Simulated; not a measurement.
BH₃O₂Cl₂: several calculations on one system

**1. Relaxation**

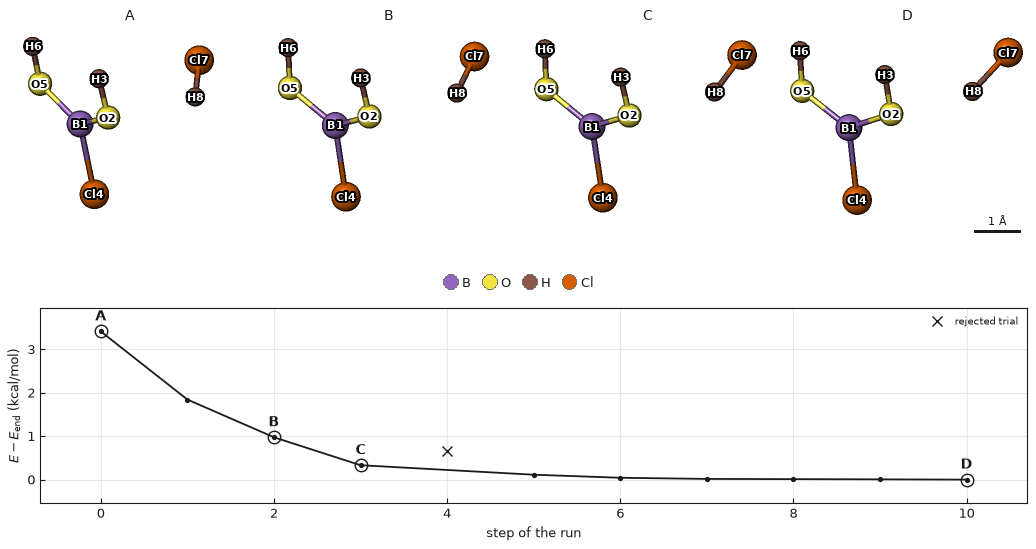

Frames of a relaxation of BH3O2Cl2, marked on the history of the run. A ball-and-stick model, seen at a tilt.

The run was meant to prepare an end point of a later path (reaction) calculation, from a guessed geometry; whether the relaxed structure still is that end point isn't judged here.

The calculation used an electronic-structure code, RKS BLYP/def2-SVP. Settings: no spin polarisation; force threshold 0.03 eV/Å; at most 50 steps.

Question: Describe the path.

Answer: After 9 accepted moves (10 points after the start) the energy has fallen by 3.41 kcal/mol. The largest force component goes from 0.68 to 0.029 eV/Å. The line search rejected the trial step at point 4 of the run, counted from 0. Cl7 moves most after the best rigid fit: 0.81 Å. By element the largest moves are Cl 0.81 Å, O 0.39 Å, H 0.35 Å, B 0.19 Å. Near-neighbour distances that change, for instance: Cl7–H8 1.343 → 1.312 Å, B1–O2 1.395 → 1.383 Å, B1–Cl4 1.784 → 1.779 Å. Cost: 18 s on 2 threads of Arm Neoverse V2, with other jobs on the host, peak memory 0.12 GiB. From step 0 to 2: Cl7 moves most (0.38 Å), energy −2.44 kcal/mol. From step 2 to 3: Cl7 moves most (0.20 Å), energy −0.64 kcal/mol. From step 3 to 10: Cl7 moves most (0.25 Å), energy −0.33 kcal/mol.

| step | E − E(0), kcal/mol | largest force component, eV/Å | note |
| --- | --- | --- | --- |
| 0 | 0.00 | 0.6767 |  |
| 1 | -1.57 | 0.7059 |  |
| 2 | -2.44 | 0.4821 |  |
| 3 | -3.08 | 0.3059 |  |
| 4 | -2.76 | 0.9708 | rejected |
| 5 | -3.30 | 0.1181 |  |
| 6 | -3.37 | 0.0401 |  |
| 7 | -3.39 | 0.0652 |  |
| 8 | -3.40 | 0.0534 |  |
| 9 | -3.40 | 0.0357 |  |
| 10 | -3.41 | 0.0290 |  |

Limits of the set-up: the start holds two separate molecules, 2.2 Å apart at their closest, whose relative position is a soft coordinate and is computed without a dispersion correction.

**2. Relaxation**

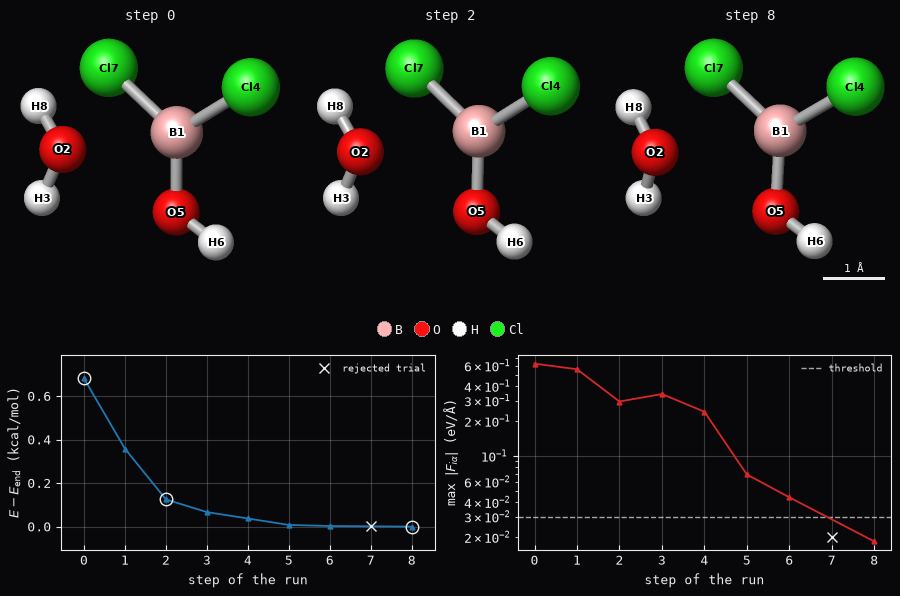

Frames of a relaxation of BH₃O₂Cl₂, marked on the history of the run. Style: ball-and-stick. Shown from a free direction.

The run was meant to prepare an end point of a later path (reaction) calculation, from a guessed geometry; whether the relaxed structure still is that end point isn't judged here.

Method: RKS BLYP/def2-SVP.

Input
```yaml
crystal:
  periodic: [false, false, false]
  atoms:
    - { symbol: B, position_ang: [0.002302, 0.501305, -0.369725] }
    - { symbol: O, position_ang: [0.035891, -0.197856, 2.145269] }
    - { symbol: H, position_ang: [-0.940268, -0.132783, 2.220255] }
    - { symbol: Cl, position_ang: [1.424187, -0.418495, -0.917962] }
    - { symbol: O, position_ang: [-1.26968, 0.0639, -0.529526] }
    - { symbol: H, position_ang: [-1.311349, -0.855101, -0.861938] }
    - { symbol: Cl, position_ang: [0.20695, 2.249923, 0.156572] }
    - { symbol: H, position_ang: [0.313767, 0.749606, 2.240056] }
basis:
  gaussian: { orbitals: def2-SVP }
hamiltonian:
  xc: blyp
relax:
  f_tol: 0.03
  max_steps: 50
```

Launched with:
```bash
dft run input.yaml --threads 2 --pin off --max-ram 3072MiB --backend cpu --events-out ev --progress --plain --runs-dir out
```

Q: What happens along the run?

A: After 7 accepted moves (8 points after the start) the energy has fallen by 0.68 kcal/mol. Largest force component: 0.63 eV/Å at the start, 0.018 eV/Å at the end. The line search rejected the trial step at point 7 of the run, counted from 0. The atom that moves furthest after the best rigid fit is O2 (0.16 Å). Largest moves by element: O 0.16 Å, H 0.14 Å, Cl 0.11 Å, B 0.09 Å. Among the contacts that change: B1–Cl7 1.838 → 1.787 Å, O2–H8 0.992 → 0.979 Å. From step 0 to 2: H8 moves most (0.15 Å), energy −0.56 kcal/mol. From step 2 to 8: Cl4 moves most (0.10 Å), energy −0.13 kcal/mol.

Limits of the set-up: the start holds two separate molecules, 2.6 Å apart at their closest, whose relative position is a soft coordinate and is computed without a dispersion correction.

**3. Path**

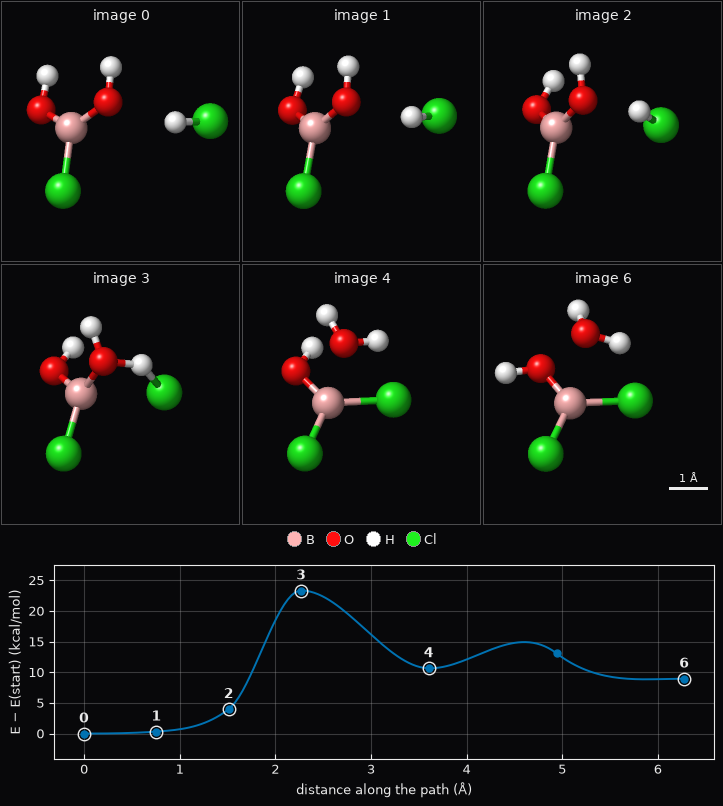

A search for the minimum-energy path of BH3O2Cl2 by the nudged elastic band. Images are numbered from 0 (start) to 6 (end). The picture is a ball-and-stick view, seen at a tilt.

Computed with RKS BLYP/def2-SVP. Set-up: 5 movable images; climbing image; force threshold 0.05 eV/Å; iteration limit 60; starting path through a guess of the saddle point.

Q: Read off the barrier and say what moves.

A: The path has more than one stage, and so few images may leave a stage unresolved. Breaking: B–O (1.38 → 2.85 Å), Cl–H (1.31 → 2.78 Å). Forming: B–Cl (3.87 → 1.79 Å), H–O (2.02 → 0.98 Å). Forward barrier 23.3 kcal/mol, backward barrier 14.4 kcal/mol, with image 3 at the top; the reaction energy is +8.9 kcal/mol. The profile has 2 maxima (images 3, 5) with a dip at image 4 (+10.6 kcal/mol), so the process runs in steps. The band converged in 36 iterations. The largest component of the band force went from 8 to 0.035 eV/Å. The climbing image converged on the top of the path. Its vibrational analysis gives one imaginary mode (697i cm⁻¹), as a transition state must have.

Cost: 4.1 min on 2 threads of Arm Neoverse V2 (shared host), peak memory 0.14 GiB.
